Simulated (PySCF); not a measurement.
# NMR shielding calculation of C3H9FGe

- system: C3H9FGe, SMILES C[C](C)(F)[GeH3]
- method: GIAO B97-D/pcSseg-1 NMR shielding, non-relativistic, gas phase (PySCF 2.14.0)

The geometry comes from this level: GFN2-xTB. It belongs to a series of runs on one base structure; here: B97-D/pcSseg-1; conv 1e-07; damp 0.1. Figures and captions count atoms from 1; the log counts them from 0 in places.

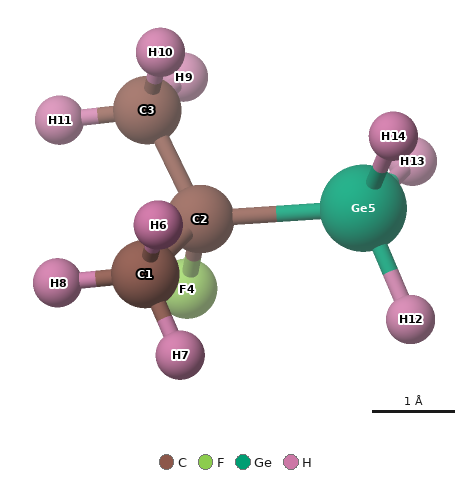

Fig. 1: The structure as given in the input (ball-and-stick view, seen at a tilt; atoms are numbered from 1 in the order of the input). Sticks mark near contacts.

## Input
```
{"job": {"kind": "nmr", "xc": "B97-D", "basis": "pcSseg-1", "pop": false, "scf": {"conv": 1e-07, "damp": 0.1}}, "charge": 0, "multiplicity": 1}
C      0.820165    -0.778515    -1.058969
C      0.294864    -0.167020     0.225812
C      0.808643     1.243912     0.439580
F      0.769061    -0.954686     1.292777
Ge    -1.696468    -0.303929     0.395516
H      0.420848    -0.233117    -1.911346
H      0.509847    -1.819927    -1.128806
H      1.908312    -0.738665    -1.087927
H      0.491782     1.611559     1.414304
H      0.407661     1.897884    -0.331676
H      1.896764     1.268477     0.397529
H     -2.118165    -1.731635     0.281956
H     -2.129153     0.220752     1.724596
H     -2.384839     0.484436    -0.675511
```

The first line tells a small driver script what to run in PySCF; the rest is the geometry in Å.

Launched with:
```bash
OMP_NUM_THREADS=1 python <driver script> task.json out
```

## Log
```
damping 0.10 in the first 6 cycles
final grid: 106616 points
cycle   1  E = -2297.1281741944  dE = -4.498e-01  |g| = 9.687e-01  |ddm| = 3.242e+00
cycle   2  E = -2297.0464649784  dE =  8.171e-02  |g| = 1.133e+00  |ddm| = 1.388e+00
cycle   3  E = -2296.9004785943  dE =  1.460e-01  |g| = 1.551e+00  |ddm| = 1.754e+00
cycle   4  E = -2295.8919347448  dE =  1.009e+00  |g| = 2.799e+00  |ddm| = 4.163e+00
cycle   5  E = -2295.0898061653  dE =  8.021e-01  |g| = 3.782e+00  |ddm| = 4.922e+00
cycle   6  E = -2276.4874019106  dE =  1.860e+01  |g| = 6.183e+00  |ddm| = 1.499e+01
cycle   7  E = -2093.1418758583  dE =  1.833e+02  |g| = 2.434e+01  |ddm| = 2.200e+01
cycle   8  E = -2260.7030140889  dE = -1.676e+02  |g| = 1.218e+01  |ddm| = 1.225e+01
cycle   9  E = -2274.7692335258  dE = -1.407e+01  |g| = 9.656e+00  |ddm| = 8.932e+00
cycle  10  E = -2285.3934903635  dE = -1.062e+01  |g| = 6.379e+00  |ddm| = 5.994e+00
cycle  11  E = -2295.0375852609  dE = -9.644e+00  |g| = 3.335e+00  |ddm| = 8.492e+00
cycle  12  E = -2294.1140927965  dE =  9.235e-01  |g| = 2.632e+00  |ddm| = 3.679e+00
cycle  13  E = -2296.5269812868  dE = -2.413e+00  |g| = 1.567e+00  |ddm| = 4.901e+00
cycle  14  E = -2297.1458096460  dE = -6.188e-01  |g| = 6.820e-01  |ddm| = 2.041e+00
cycle  15  E = -2297.2278112110  dE = -8.200e-02  |g| = 1.786e-01  |ddm| = 7.520e-01
cycle  16  E = -2297.2357680571  dE = -7.957e-03  |g| = 8.644e-02  |ddm| = 3.008e-01
cycle  17  E = -2297.2375223934  dE = -1.754e-03  |g| = 2.040e-02  |ddm| = 8.490e-02
cycle  18  E = -2297.2375851124  dE = -6.272e-05  |g| = 3.863e-03  |ddm| = 1.904e-02
cycle  19  E = -2297.2375884728  dE = -3.360e-06  |g| = 1.449e-03  |ddm| = 4.424e-03
cycle  20  E = -2297.2375888752  dE = -4.023e-07  |g| = 2.997e-04  |ddm| = 1.460e-03
cycle  21  E = -2297.2375888939  dE = -1.875e-08  |g| = 8.189e-05  |ddm| = 4.128e-04
converged SCF energy = -2297.2375888939

GIAO shielding tensors (ppm)
atom      isotropic    diamagn.    paramagn.     s11        s22        s33       span
  0 C      151.509     248.179     -96.670    136.183    138.322    180.022     43.839
  1 C       79.723     244.755    -165.032     43.380     53.271    142.519     99.139
  2 C      151.524     248.177     -96.653    136.217    138.302    180.052     43.836
  3 F      341.849     477.357    -135.508    322.548    345.077    357.921     35.373
  4 Ge    1487.334    2758.263   -1270.929   1372.066   1465.662   1624.274    252.208
  5 H       30.455      30.993      -0.537     27.033     28.711     35.621      8.588
  6 H       29.809      30.526      -0.717     25.503     29.019     34.904      9.402
  7 H       30.196      30.109       0.087     26.847     28.198     35.543      8.696
  8 H       29.810      30.529      -0.719     25.508     29.015     34.909      9.401
  9 H       30.458      30.998      -0.540     27.032     28.716     35.625      8.593
 10 H       30.198      30.113       0.085     26.846     28.202     35.546      8.700
 11 H       28.174      29.868      -1.693     21.881     23.609     39.033     17.152
 12 H       28.175      29.870      -1.695     21.881     23.612     39.032     17.152
 13 H       28.115      29.920      -1.804     21.761     23.441     39.144     17.384
```

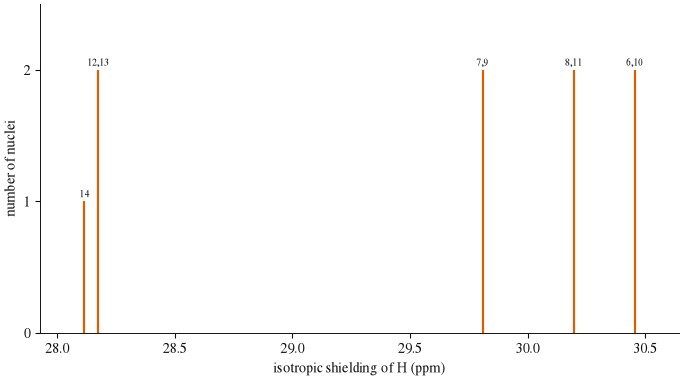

Fig. 2: Isotropic shieldings of the hydrogen nuclei in this fixed geometry, labelled by atom number; shielding grows to the right, so chemical shift grows to the left. The least shielded is H14 (28.1 ppm), the most shielded H10 (30.5 ppm).

## Summary

- outcome: converged
- total energy: −2297.237589 hartree
- HOMO: −6.62 eV
- LUMO: 0.21 eV
- dipole moment: 1.66 D
- isotropic shielding, C: 79.7 to 151.5 ppm
- isotropic shielding, F: 341.8 ppm
- isotropic shielding, Ge: 1487.3 ppm
- isotropic shielding, H: 28.1 to 30.5 ppm
- hardware: 1 CPU thread, shared host
- wall time: 26 s
- peak memory: 0.64 GiB

Settings chosen away from the usual ones: B97-D/pcSseg-1; conv 1e-07; damp 0.1. Spin–orbit coupling is left out, which matters for the heavy atoms.

Hardware: one thread of Arm Neoverse V2. The machine was shared with other jobs.
